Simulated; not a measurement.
## Nudged elastic band of CH2NSn

- system: CH2NSn, multiplicity 2
- method: UKS B3LYP/def2-mTZVP

It belongs to a series of runs on one base structure; here: band between the two ends. Figures and captions count atoms from 1; the log counts them from 0 in places.

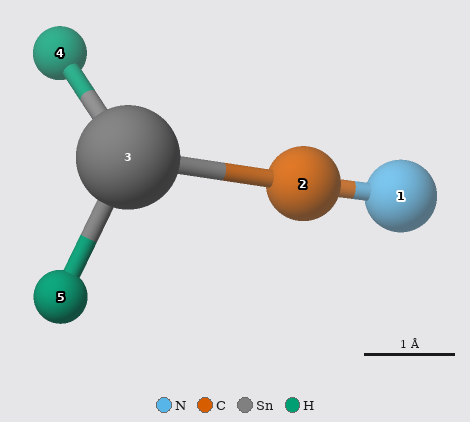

Figure 1. The structure as given in the input (ball-and-stick view, seen at a tilt; atoms are numbered from 1 in the order of the input). Sticks mark near contacts. Bond lengths as drawn: C–N 1.16 Å, C–Sn 2.14 Å and H–Sn 1.73 Å.

**Input**
```yaml
crystal:
  periodic: [false, false, false]
  atoms:
    - { symbol: "N", position_ang: [0.835785, -1.541038, 1.681303] }
    - { symbol: C, position_ang: [0.512463, -0.862047, 0.800795] }
    - { symbol: Sn, position_ang: [0.017088, 0.331571, -0.910284] }
    - { symbol: H, position_ang: [-1.661243, 0.042567, -1.184797] }
    - { symbol: H, position_ang: [0.345807, 1.955347, -0.428317] }
magnetization:
  spin_polarized: true
  initial_magnetization: 1
basis:
  gaussian: { orbitals: def2-mTZVP }
hamiltonian:
  xc: b3lyp
neb:
  order_check: false
  images: 5
  f_tol: 0.05
  max_iterations: 60
  final_atoms:
    - { symbol: "N", position_ang: [-0.01289624, -0.39898114, 0.04986244] }
    - { symbol: C, position_ang: [-0.89421463, -1.10399894, 0.2737846] }
    - { symbol: Sn, position_ang: [1.92370409, 0.91578083, -0.41250442] }
    - { symbol: H, position_ang: [-1.71312088, -1.75438667, 0.48342836] }
    - { symbol: H, position_ang: [0.74642766, 2.26798592, -0.43587098] }
  initial_path:
    images:
      - { positions_ang: [[0.835785, -1.541038, 1.681303], [0.512463, -0.862047, 0.800795], [0.017088, 0.331571, -0.910284], [-1.661243, 0.042567, -1.184797], [0.345807, 1.955347, -0.428317]] }
      - { positions_ang: [[0.69165157, -1.54775603, 1.60537291], [0.41947666, -0.84645824, 0.7080747], [0.0082795, 0.37569458, -0.98757884], [-1.35826059, -0.06499756, -0.87784703], [0.28875287, 2.00991726, -0.48932175]] }
      - { positions_ang: [[0.54751814, -1.55447407, 1.52944282], [0.32649032, -0.83086948, 0.61535441], [-0.000529, 0.41981816, -1.06487368], [-1.05527819, -0.17256213, -0.57089706], [0.23169873, 2.06448752, -0.5503265]] }
      - { positions_ang: [[0.40338471, -1.5611921, 1.45351274], [0.23350398, -0.81528072, 0.52263411], [-0.0093375, 0.46394173, -1.14216852], [-0.75229578, -0.28012669, -0.26394709], [0.1746446, 2.11905778, -0.61133124]] }
      - { positions_ang: [[0.26462439, -1.17378845, 0.98562931], [-0.14240223, -0.91152013, 0.43968427], [0.6350097, 0.61455477, -0.89894715], [-1.07257081, -0.77154669, -0.01482194], [0.36523895, 2.1687005, -0.55284449]] }
      - { positions_ang: [[0.12586408, -0.7863848, 0.51774587], [-0.51830843, -1.00775953, 0.35673443], [1.27935689, 0.7651678, -0.65572578], [-1.39284585, -1.26296668, 0.23430321], [0.5558333, 2.21834321, -0.49435773]] }
      - { positions_ang: [[-0.01289624, -0.39898114, 0.04986244], [-0.89421463, -1.10399894, 0.2737846], [1.92370409, 0.91578083, -0.41250442], [-1.71312088, -1.75438667, 0.48342836], [0.74642766, 2.26798592, -0.43587098]] }
```

Command:
```bash
dft run input.yaml --threads 2 --pin off --max-ram 3072MiB --backend cpu --events-out ev --progress --plain --runs-dir out
```

**What the program printed**
```
Engine: dft, x86_64-unknown-linux-gnu
Functional definition: B3LYP
  parameter a0 = 0.2
  parameter ax = 0.72
  parameter ac = 0.81
  exchange = (1 - a0 - ax)*slater_x + ax*b88_x + a0*exact_x
  correlation = (1 - ac)*vwn_rpa_c + ac*lyp_c
901 factors; integrals over basis functions are off by at most 2.3e-4 eV
mean field evaluation 1: about -8384.9041 eV, gradient 3.7e1 eV
mean field evaluation 2: about -8327.7434 eV, gradient 9.7e1 eV
mean field evaluation 4: about -8390.8203 eV, gradient 1.6e1 eV
mean field evaluation 8: about -8391.8872 eV, gradient 8.5e-2 eV
mean field evaluation 16: about -8391.8873 eV, gradient 9.5e-5 eV
mean field -8391.88727486 eV, -308.3961691255 hartree, gradient 3.8e-5 eV, S^2 0.751671; 0 other end points of the search recorded, 0 dependent functions left out
the calculation of the forces begins
reference -8391.88751382 eV, -308.3961779072 hartree; 19, 18 occupied and 61, 62 virtual orbitals, 901 factors
901 factors; integrals over basis functions are off by at most 8.0e-4 eV
mean field evaluation 32: about -8392.0690 eV, gradient 1.9e-2 eV
mean field -8392.06903846 eV, -308.4028488145 hartree, gradient 5.1e-5 eV, S^2 0.753031; 0 other end points of the search recorded, 0 dependent functions left out
[... from here on the field's lines of each further geometry are left out, up to the last ...]
NEB iter   1: max|band force component| = 2.543e2 eV/Å  barrier→ = 39.9066 eV  barrier← = 40.0884 eV  Δτ_max = 0.1977 Å  (257 SCF iters)
NEB iter   2: max|band force component| = 7.591e1 eV/Å  barrier→ = 10.7525 eV  barrier← = 10.9343 eV  Δτ_max = 0.2000 Å  (200 SCF iters)
NEB iter   3: max|band force component| = 4.258e1 eV/Å  barrier→ = 4.6961 eV  barrier← = 4.8779 eV  Δτ_max = 0.1998 Å  (191 SCF iters)
NEB iter   4: max|band force component| = 1.011e1 eV/Å  barrier→ = 1.3636 eV  barrier← = 1.5454 eV  Δτ_max = 0.2000 Å  (192 SCF iters)
NEB iter   5: max|band force component| = 5.781e0 eV/Å  barrier→ = 1.7200 eV  barrier← = 1.9017 eV  Δτ_max = 0.2000 Å  (211 SCF iters)
NEB iter   6: max|band force component| = 2.984e0 eV/Å  barrier→ = 1.3409 eV  barrier← = 1.5227 eV  Δτ_max = 0.1956 Å  (203 SCF iters)
NEB iter   7: max|band force component| = 1.448e0 eV/Å  barrier→ = 1.0448 eV  barrier← = 1.2266 eV  Δτ_max = 0.2000 Å  (195 SCF iters)
NEB iter   8: max|band force component| = 4.957e0 eV/Å  barrier→ = 0.9759 eV  barrier← = 1.1577 eV  Δτ_max = 0.1006 Å  (211 SCF iters)
NEB iter   9: max|band force component| = 2.222e0 eV/Å  barrier→ = 0.8607 eV  barrier← = 1.0424 eV  Δτ_max = 0.1959 Å  (195 SCF iters)
NEB iter  10: max|band force component| = 1.647e0 eV/Å  barrier→ = 1.0188 eV  barrier← = 1.2005 eV  Δτ_max = 0.0975 Å  (200 SCF iters)
NEB iter  11: max|band force component| = 7.655e-1 eV/Å  barrier→ = 1.0213 eV  barrier← = 1.2031 eV  Δτ_max = 0.1948 Å  (195 SCF iters)
NEB iter  12: max|band force component| = 2.249e0 eV/Å  barrier→ = 1.0337 eV  barrier← = 1.2154 eV  Δτ_max = 0.1025 Å  (212 SCF iters)
NEB iter  13: max|band force component| = 7.170e-1 eV/Å  barrier→ = 0.9680 eV  barrier← = 1.1497 eV  Δτ_max = 0.1889 Å  (195 SCF iters)
NEB iter  14: max|band force component| = 2.154e0 eV/Å  barrier→ = 1.1164 eV  barrier← = 1.2982 eV  Δτ_max = 0.1002 Å  (209 SCF iters)
NEB iter  15: max|band force component| = 9.526e-1 eV/Å  barrier→ = 1.0464 eV  barrier← = 1.2282 eV  Δτ_max = 0.1914 Å  (186 SCF iters)
NEB iter  16: max|band force component| = 1.116e0 eV/Å  barrier→ = 1.2227 eV  barrier← = 1.4044 eV  Δτ_max = 0.0989 Å  (202 SCF iters)
NEB iter  17: max|band force component| = 1.061e0 eV/Å  barrier→ = 1.2697 eV  barrier← = 1.4514 eV  Δτ_max = 0.0492 Å  (197 SCF iters)
NEB iter  18: max|band force component| = 6.650e-1 eV/Å  barrier→ = 1.2452 eV  barrier← = 1.4269 eV  Δτ_max = 0.0965 Å  (198 SCF iters)
NEB iter  19: max|band force component| = 5.107e-1 eV/Å  barrier→ = 1.2367 eV  barrier← = 1.4185 eV  Δτ_max = 0.1992 Å  (195 SCF iters)
NEB iter  20: max|band force component| = 1.064e0 eV/Å  barrier→ = 1.1469 eV  barrier← = 1.3287 eV  Δτ_max = 0.0990 Å  (199 SCF iters)
NEB iter  21: max|band force component| = 1.080e0 eV/Å  barrier→ = 1.0418 eV  barrier← = 1.2236 eV  CI = image 2  Δτ_max = 0.1915 Å  (187 SCF iters)
NEB iter  22: max|band force component| = 1.464e0 eV/Å  barrier→ = 1.2373 eV  barrier← = 1.4190 eV  CI = image 2  Δτ_max = 0.1497 Å  (193 SCF iters)
NEB iter  23: max|band force component| = 2.018e0 eV/Å  barrier→ = 1.5153 eV  barrier← = 1.6970 eV  CI = image 2  Δτ_max = 0.1974 Å  (193 SCF iters)
NEB iter  24: max|band force component| = 1.490e0 eV/Å  barrier→ = 1.6751 eV  barrier← = 1.8568 eV  CI = image 2  Δτ_max = 0.1671 Å  (197 SCF iters)
NEB iter  25: max|band force component| = 5.478e-1 eV/Å  barrier→ = 1.5515 eV  barrier← = 1.7333 eV  CI = image 2  Δτ_max = 0.1308 Å  (199 SCF iters)
NEB iter  26: max|band force component| = 3.167e-1 eV/Å  barrier→ = 1.4806 eV  barrier← = 1.6623 eV  CI = image 2  Δτ_max = 0.1982 Å  (193 SCF iters)
NEB iter  27: max|band force component| = 4.018e-1 eV/Å  barrier→ = 1.4910 eV  barrier← = 1.6727 eV  CI = image 2  Δτ_max = 0.0993 Å  (189 SCF iters)
NEB iter  28: max|band force component| = 4.203e-1 eV/Å  barrier→ = 1.4761 eV  barrier← = 1.6578 eV  CI = image 2  Δτ_max = 0.0490 Å  (193 SCF iters)
NEB iter  29: max|band force component| = 1.855e-1 eV/Å  barrier→ = 1.4812 eV  barrier← = 1.6630 eV  CI = image 2  Δτ_max = 0.0174 Å  (186 SCF iters)
NEB iter  30: max|band force component| = 5.415e-2 eV/Å  barrier→ = 1.4807 eV  barrier← = 1.6625 eV  CI = image 2  Δτ_max = 0.0051 Å  (179 SCF iters)
NEB iter  31: max|band force component| = 5.043e-2 eV/Å  barrier→ = 1.4805 eV  barrier← = 1.6623 eV  CI = image 2  Δτ_max = 0.0089 Å  (147 SCF iters)
the calculation of the forces begins
reference -8391.87857615 eV, -308.3958494540 hartree; 19, 18 occupied and 61, 62 virtual orbitals, 901 factors
901 factors; integrals over basis functions are off by at most 2.4e-4 eV
mean field evaluation 1504: about -8390.4049 eV, gradient 2.0e-1 eV
mean field -8390.40685153 eV, -308.3417645718 hartree, gradient 1.4e-5 eV, S^2 0.768341; 1 other end points of the search recorded, 0 dependent functions left out
the calculation of the forces begins
reference -8390.40708099 eV, -308.3417730041 hartree; 19, 18 occupied and 61, 62 virtual orbitals, 901 factors
NEB iter  32: max|band force component| = 1.327e-2 eV/Å  barrier→ = 1.4804 eV  barrier← = 1.6622 eV  CI = image 2  Δτ_max = 0.0000 Å  (395 SCF iters)
```

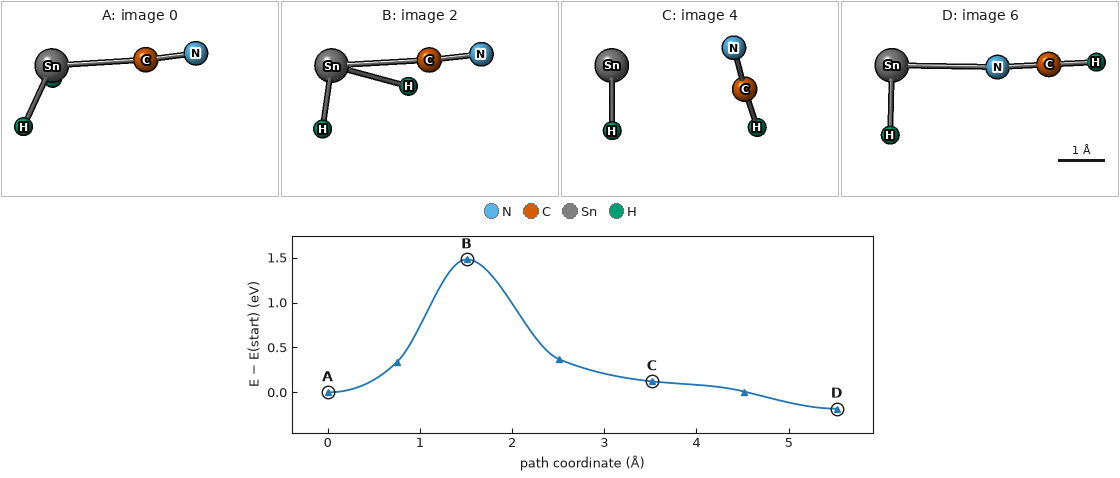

Figure 2. Images of the last band (counted from 0; ball-and-stick, seen at a tilt) above the energy along the path; the line is a cubic interpolation that uses the forces. The highest image is number 2, 1.480 eV above the start and 1.662 eV above the end (the climbing image); the end lies 0.182 eV below the start. The path is 5.52 Å long. The band converged in 32 iterations.

```
Total energy: -8390.40708099 eV, -308.3417730041 hartree
Atom 0 at     0.409663    -1.412093     1.444885 Å, force    -0.001527     0.006120    -0.006856 eV/Å
Atom 1 at     0.356100    -0.693867     0.519462 Å, force     0.002597    -0.005281     0.006593 eV/Å
Atom 2 at     0.060718     0.490399    -1.381470 Å, force     0.004202     0.003406    -0.005049 eV/Å
Atom 3 at    -1.165579    -0.412415    -0.185175 Å, force    -0.005989    -0.004569     0.004610 eV/Å
Atom 4 at     0.388997     1.954376    -0.439002 Å, force     0.000717     0.000324     0.000701 eV/Å
Dipole moment:    -0.128928     0.415306    -0.771724 e Å
this run last wrote the band of iteration 32 to [file]
```

**The last band as extended XYZ (Å, eV, eV/Å)**
```
5
Properties=species:S:1:pos:R:3:forces:R:3 image=0 energy=-8391.88727
N     0.8358   -1.5410    1.6813   -0.0011   0.0015  -0.0124
C     0.5125   -0.8620    0.8008   -0.0009   0.0031   0.0092
Sn    0.0171    0.3316   -0.9103    0.0044  -0.0019   0.0074
H    -1.6612    0.0426   -1.1848   -0.0028  -0.0015  -0.0017
H     0.3458    1.9553   -0.4283    0.0005  -0.0011  -0.0024
5
Properties=species:S:1:pos:R:3:forces:R:3 image=1 energy=-8391.54786
N     0.4670   -1.5060    1.5385    0.2139  -0.0924   0.1502
C     0.5904   -0.7797    0.6457    0.3837  -0.1199   0.1633
Sn    0.0992    0.4316   -1.0507   -0.1173  -0.1616   0.4514
H    -1.4497   -0.2519   -0.7368   -0.4849   0.3007  -0.6172
H     0.3430    2.0324   -0.4379    0.0045   0.0732  -0.1477
5
Properties=species:S:1:pos:R:3:forces:R:3 image=2 energy=-8390.40685
N     0.4097   -1.4121    1.4449   -0.0015   0.0061  -0.0069
C     0.3561   -0.6939    0.5195    0.0026  -0.0053   0.0066
Sn    0.0607    0.4904   -1.3815    0.0042   0.0034  -0.0050
H    -1.1656   -0.4124   -0.1852   -0.0060  -0.0046   0.0046
H     0.3890    1.9544   -0.4390    0.0007   0.0003   0.0007
5
Properties=species:S:1:pos:R:3:forces:R:3 image=3 energy=-8391.51916
N     0.6521   -1.2974    1.3127    0.1559   0.0528  -0.0796
C    -0.2484   -0.9017    0.7152   -0.3728  -0.1263   0.1011
Sn    0.4238    0.7144   -1.7535    0.2024   0.1384  -0.2148
H    -1.1054   -0.5601    0.1634    0.0390  -0.0732   0.2051
H     0.3277    1.9711   -0.4790   -0.0245   0.0084  -0.0118
5
Properties=species:S:1:pos:R:3:forces:R:3 image=4 energy=-8391.76475
N     0.5458   -0.9297    0.9753    0.0331   0.0423  -0.0517
C    -0.5086   -0.9264    0.5022   -0.0150   0.0024  -0.0151
Sn    1.2242    0.7365   -1.2551    0.0407  -0.0070   0.0342
H    -1.5026   -0.9518    0.1157   -0.0584  -0.0367   0.0356
H     0.2911    1.9978   -0.3793   -0.0003  -0.0010  -0.0030
5
Properties=species:S:1:pos:R:3:forces:R:3 image=5 energy=-8391.87834
N     0.3682   -0.7019    0.4956   -0.0161   0.0682  -0.1515
C    -0.7222   -1.0518    0.4261   -0.0484  -0.0293   0.0055
Sn    1.7756    0.9889   -0.8324    0.1164   0.0561   0.0646
H    -1.7380   -1.3411    0.2860   -0.0748  -0.1012   0.1147
H     0.3663    2.0323   -0.4166    0.0228   0.0062  -0.0333
5
Properties=species:S:1:pos:R:3:forces:R:3 image=6 energy=-8392.06904
N    -0.0129   -0.3990    0.0499   -0.0033  -0.0026  -0.0025
C    -0.8942   -1.1040    0.2738    0.0024   0.0039   0.0042
Sn    1.9237    0.9158   -0.4125    0.0009  -0.0002   0.0003
H    -1.7131   -1.7544    0.4834    0.0003  -0.0013  -0.0021
H     0.7464    2.2680   -0.4359   -0.0002   0.0002   0.0000
```

**Summary**

```json
{"quantity": "outcome", "value": "converged"}
{"quantity": "highest image above the start", "value": "1.480 eV"}
{"quantity": "highest image above the end", "value": "1.662 eV"}
{"quantity": "hardware", "value": "2 threads of Intel Xeon (Sapphire Rapids), 64 GiB of memory available, shared host"}
{"quantity": "wall time", "value": "6.4 min (CPU time 12 min)"}
{"quantity": "peak memory", "value": "0.23 GiB"}
```

Whether the highest image is a saddle point, and of what order, was not checked.
